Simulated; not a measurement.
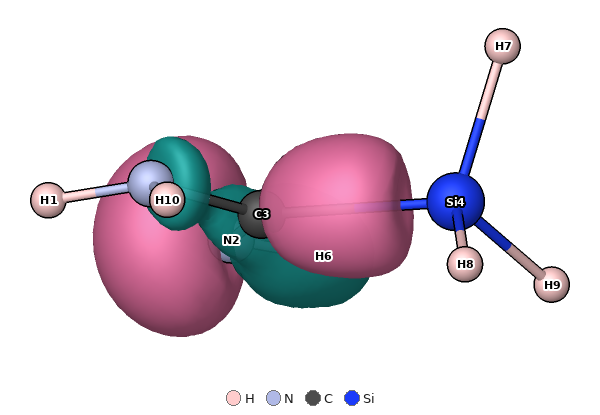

Figure. CH$_{6}$N$_{2}$Si. The HOMO−1 at ±0.2 Å⁻³ᐟ² (teal and pink are the two phases), seen from one side.

The product side of a reaction path; geometry: PBE0-D4/def2-TZVP.

These are results of RKS PBE0-D4/def2-TZVPP, not measurements.

Input file:

```
crystal:
  periodic: [false, false, false]
  atoms:
    - {symbol: H, position_ang: [-2.009518, -0.921006, 1.062235]}
    - {symbol: N, position_ang: [0.040137, -1.773329, 0.010036]}
    - {symbol: C, position_ang: [-0.252200, -0.535780, 0.131999]}
    - {symbol: Si, position_ang: [0.859355, 0.872213, -0.494833]}
    - {symbol: N, position_ang: [-1.466032, -0.176921, 0.649687]}
    - {symbol: H, position_ang: [0.947155, -1.899577, -0.428014]}
    - {symbol: H, position_ang: [0.406322, 1.315457, -1.838073]}
    - {symbol: H, position_ang: [0.808494, 2.039333, 0.428634]}
    - {symbol: H, position_ang: [2.243566, 0.345281, -0.577436]}
    - {symbol: H, position_ang: [-1.577380, 0.734431, 1.055865]}
basis:
  gaussian: {orbitals: def2-TZVPP}
hamiltonian: {xc: pbe0, dispersion: d4}
output: {orbitals: {seedname: orbitals}}
```

Launched as:

```sh
dft run in.yaml --threads 4 --pin off --events-out ev --progress --plain --max-ram 9574MiB
```

Describe this orbital and give its energy.

By Hirshfeld shares it lies mainly on N2 (about 60 %), C3 (about 15 %) and Si4 (about 10 %). Its energy is −7.22 eV.

A run of the PBE0-D4/def2-TZVPP calculation behind this (10 atoms in its input) took 2.1 s of wall time on 4 threads of Arm Neoverse V1. The host was shared, so the time is rough. The program was a development build.
